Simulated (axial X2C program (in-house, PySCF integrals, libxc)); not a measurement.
**AcF: relativistic diatomic calculation**

- system: AcF. The reference is closed-shell AcF; the roots are vertical excitation energies. The distance is the PBE0 minimum at charge 0.
- method: EOM-EE-CCSD, two-component X2C with atomic mean-field Coulomb and Gaunt terms, Ac dyall-cv3z, F dyall-av3z (cores contracted) (axial X2C program (in-house, PySCF integrals, libxc))

## Input file
```
{"zs": [89, 9], "q": 0, "bas": ["dyall-cv3z", "dyall-av3z"], "r0": 2.5, "eom": "ee", "thr": -2.0, "nmax": 88}
```

The line is the task of a batch: nuclear charges, charge, bases, a first guess of the distance and further settings. This report covers the levels named above. The log is that of the reference distance 2.115 Å.

Launched within a batch (the task file carries these settings):
```bash
python <driver script> task.json out
```

## Output
```
two-component X2C + atomic mean field  HF
basis functions 256  fitting functions 1215  grid points 5076
iter        total energy     max residual
   1     -25824.902184434     1.33e+00
   2     -25824.940499785     1.02e-02
   3     -25824.941381933     4.94e-02
   4     -25824.941691785     5.65e-03
   5     -25824.941713406     2.20e-03
   6     -25824.941719380     1.55e-03
   7     -25824.941721073     1.15e-04
   8     -25824.941721735     3.80e-04
   9     -25824.941721901     1.44e-04
  10     -25824.941721929     1.06e-05
  11     -25824.941721934     2.57e-05
  12     -25824.941721935     9.88e-06
  13     -25824.941721936     4.97e-07
converged
one-electron -35479.17269121  Coulomb 9941.14296113  exact exchange -460.21608930  xc functional 0.00000000  nuclear repulsion 200.41179477  atomic mean-field constant -27.10769733
correlated 18  virtual 334  natural virtual 84  E(MP2) -0.499621952  MP2 remainder -0.132500493
iter   CCSD correlation   residual
   1     -0.360392891   1.41e-01
   2     -0.368812724   6.63e-02
   3     -0.371411412   3.25e-02
   4     -0.371309827   1.21e-02
   5     -0.371282937   6.03e-03
   6     -0.371301712   2.88e-03
   7     -0.371306307   1.32e-03
   8     -0.371310818   6.52e-04
   9     -0.371318834   3.50e-04
  10     -0.371315800   1.91e-04
  11     -0.371316028   1.04e-04
  12     -0.371315005   5.58e-05
  13     -0.371315003   2.63e-05
  14     -0.371314828   1.33e-05
  15     -0.371314811   7.21e-06
(T) -0.008987367590792088  T1 0.0255  D1 0.0554  max T2 0.085
EOM-EE-CCSD roots
2*Omega      energy/Eh   energy/eV  one-particle weight
    0       0.05161189      1.4044      0.980
    0       0.05395294      1.4681      0.976
    0       0.08203146      2.2322      0.979
    0       0.10021970      2.7271      0.877
    0       0.10501584      2.8576      0.971
    2       0.03878543      1.0554      0.974
    2       0.05801284      1.5786      0.971
    2       0.08010570      2.1798      0.972
    2       0.09299082      2.5304      0.858
    4       0.04173918      1.1358      0.972
    4       0.06673281      1.8159      0.933
    4       0.07062286      1.9217      0.945
    6       0.04644412      1.2638      0.974
```

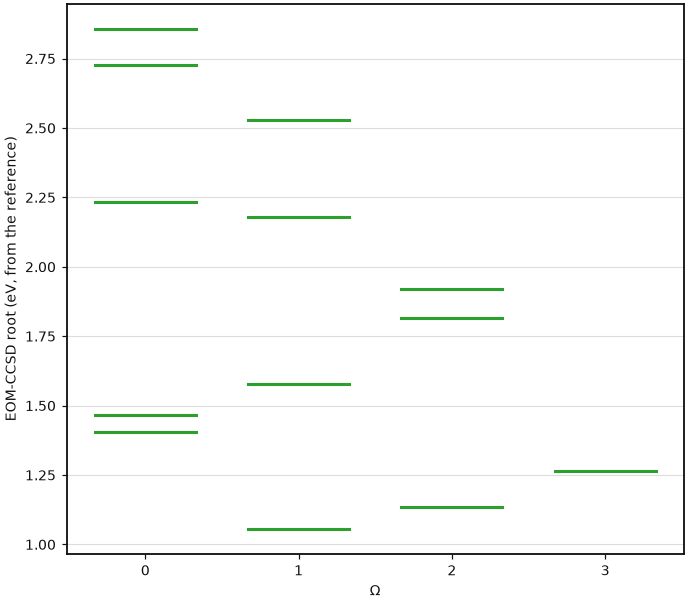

**Figure 1.** EOM-CCSD roots by Ω at 2.12 Å. The lowest has Ω = 1 and lies at 1.055 eV, with one-particle weight 0.97.

## Key numbers

```tsv
quantity	value
outcome	converged
HF energy of the reference AcF	−25824.94172 hartree
MP2 energy of the reference AcF	−25825.44134 hartree
CCSD energy of the reference AcF (with the MP2 share of the virtual spinors left out of the coupled-cluster step)	−25825.44554 hartree
CCSD(T) energy of the reference AcF	−25825.45452 hartree
T1 diagnostic (spinor form; for a closed shell √2 times the usual value)	0.026
hardware	1 thread of Arm Neoverse V2, 24 GiB of memory available, shared host
wall time	66 s
peak memory	1.1 GiB
```
